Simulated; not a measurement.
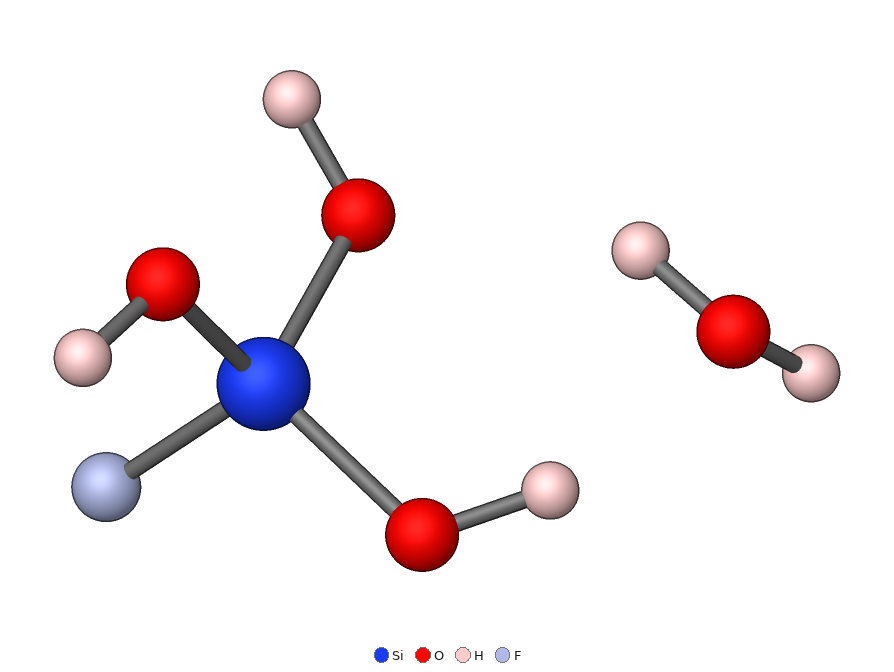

Harmonic vibrations computed with RKS PBE0-D4/def2-TZVP at a stationary point of the same level.

> How many imaginary frequencies does it have?

A minimum: no imaginary frequency, and the lowest mode lies at 34 cm⁻¹.

> List the wavenumbers.

27 modes: 34, 136, 151, 192, 213, 238, 288, 301, 338, 371, 390, 394, 562, 699, 780, 816, 886, 951, 964, 1034, 1113, 1632, 3573, 3745, 3918, 3921, 3935 cm⁻¹.

Time and hardware: the PBE0-D4/def2-TZVP vibrational analysis behind this (11 atoms in its input) took 87 s of wall time on 8 threads of Arm Neoverse V2. The host was shared with other jobs. The program was a development build.
